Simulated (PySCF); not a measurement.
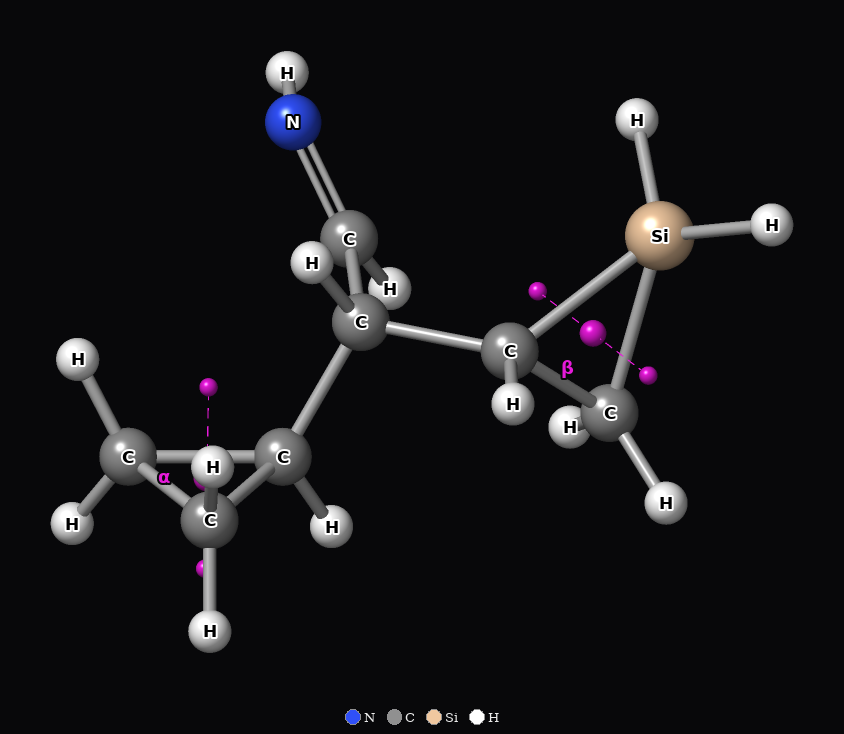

The small points mark where nucleus-independent chemical shifts (NICS) were computed: at the centre of each lettered ring and 1 Å above and below it. Computed geometry: GFN2-xTB optimisation. No frequency run is at hand to confirm it as a minimum. Properties computed with GIAO PBE0/pcSseg-1 NMR shielding, non-relativistic, gas phase (PySCF 2.14.0).

Give NICS(0), NICS(1) and the out-of-plane component NICS(1)zz for each ring (means of the two sides).

| ring | members | NICS(0) | NICS(1) | NICS(1)zz |
| --- | --- | --- | --- | --- |
| α | C3 | −43.6 | −8.5 | −22.3 |
| β | C2Si | −27.6 | −8.2 | −16.9 |

Values in ppm.

The geometry is semi-empirical. Around Si such bond lengths and angles can be off by a tenth of an ångström or more and by several degrees, and values that hang on the shape move with them.

The PBE0/pcSseg-1 NMR shielding run behind this (22 atoms in its input) took 95 s (wall time) on one thread of Arm Neoverse N1, with a peak memory of 1 GiB. The host was shared with other jobs, which can slow a run.
